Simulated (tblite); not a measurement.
# Frequency calculation, with input and output: C6H14BFSi

System: C6H14BFSi.
Method: GFN2-xTB harmonic vibrations, gas phase (tblite 0.8.0).

It belongs to a series of runs on one base structure; here: H on C replaced by CH2F.

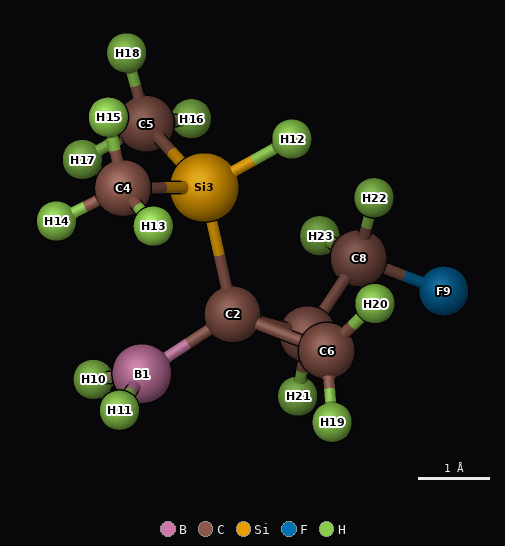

*The input geometry (ball-and-stick view, seen at a tilt; atoms are numbered from 1 in the order of the input).*

The input
```
{"job": {"kind": "ir", "xc": "GFN2-xTB", "basis": "xTB"}, "charge": 0, "multiplicity": 1}
B     -0.154853     0.402669    -1.992713
C      0.434993    -0.174268    -0.684904
Si    -0.950851    -0.308821     0.629755
C     -2.514253    -1.004833    -0.197000
C     -1.327146     1.395324     1.386065
C      1.478953    -1.258330    -0.661923
C      1.844333     0.139215    -0.255393
C      2.217523     0.446534     1.167206
F      3.560659     0.199197     1.373711
H     -0.192797     1.561479    -2.157128
H     -0.609812    -0.309396    -2.802530
H     -0.528946    -1.252805     1.685436
H     -2.322164    -1.962233    -0.670682
H     -2.884950    -0.331008    -0.963783
H     -3.309445    -1.150858     0.527400
H     -0.472919     1.806997     1.913761
H     -1.613121     2.109070     0.618841
H     -2.146985     1.328835     2.094583
H      1.859534    -1.635770    -1.600347
H      1.439325    -2.008028     0.115684
H      2.446516     0.705379    -0.959386
H      1.673585    -0.177544     1.880638
H      2.068067     1.506180     1.404250
```

The first line tells a small driver script what to run in tblite; the rest is the geometry in Å.

Hardware: 1 CPU thread, shared host.

Launched with:
```bash
OMP_NUM_THREADS=1 python <driver script> task.json out
```

Output
```
mode    cm-1     km/mol
  1      36.7      0.08
  2      68.3      5.17
  3      96.4      0.15
  4     106.0      1.33
  5     119.3      0.27
  6     137.7      1.93
  7     145.0      0.64
  8     171.9      2.28
  9     177.2      0.97
 10     186.0      0.60
 11     212.2      4.87
 12     289.2      7.45
 13     299.1      2.50
 14     410.4      2.57
 15     469.8      3.29
 16     554.6     19.14
 17     618.3     81.64
 18     661.5     80.87
 19     707.0     27.25
 20     755.6     10.39
 21     797.1      0.37
 22     804.4     10.50
 23     813.9     49.68
 24     830.0    197.43
 25     834.2    121.80
 26     852.0    133.03
 27     865.2    210.77
 28     889.4     33.61
 29     919.8     17.54
 30     994.6     15.42
 31     998.8     79.13
 32    1028.0     33.54
 33    1066.2     11.71
 34    1087.9     27.53
 35    1121.7      9.52
 36    1155.9      1.40
 37    1203.4     97.66
 38    1219.3     32.02
 39    1281.1      9.69
 40    1317.5     20.54
 41    1369.8     19.51
 42    1373.0     10.83
 43    1416.3      6.08
 44    1444.2      1.54
 45    1478.9      0.21
 46    1482.0      0.13
 47    1483.0      3.43
 48    1483.5      0.11
 49    1487.1      0.90
 50    2139.1    334.15
 51    2623.0    117.92
 52    2652.0    132.82
 53    2927.5     36.91
 54    2967.1     25.95
 55    3024.1     32.71
 56    3037.5      4.94
 57    3041.4     40.60
 58    3044.5      3.31
 59    3048.0      9.39
 60    3048.6     57.28
 61    3051.5     17.14
 62    3071.1     37.45
 63    3077.0     38.24
```

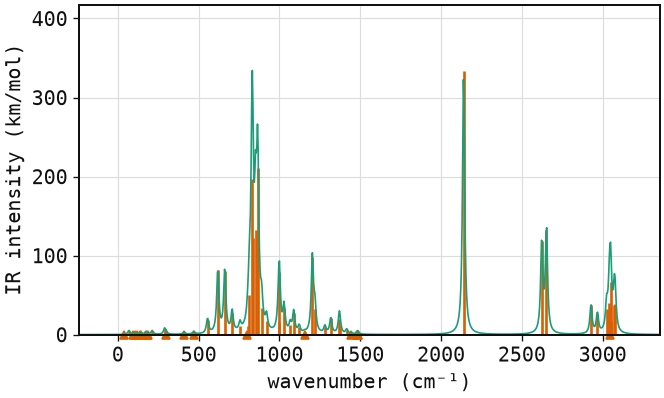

*Harmonic infrared spectrum, unscaled: sticks (degenerate modes added up, dark ones marked on the axis) with a Lorentzian envelope of 16 cm⁻¹ full width, scaled to the tallest stick.*

63 modes from 37 to 3077 cm⁻¹, none imaginary. The strongest line is at 2139 cm⁻¹ (334 km/mol).

Key numbers

```csv
quantity,value
outcome,converged
total energy,−751.9498 eV
zero-point energy,114.4700 kcal/mol
wall time,1.9 s
peak memory,0.18 GiB
```

Hardware: one thread of Arm Neoverse N1. The machine was shared with other jobs.
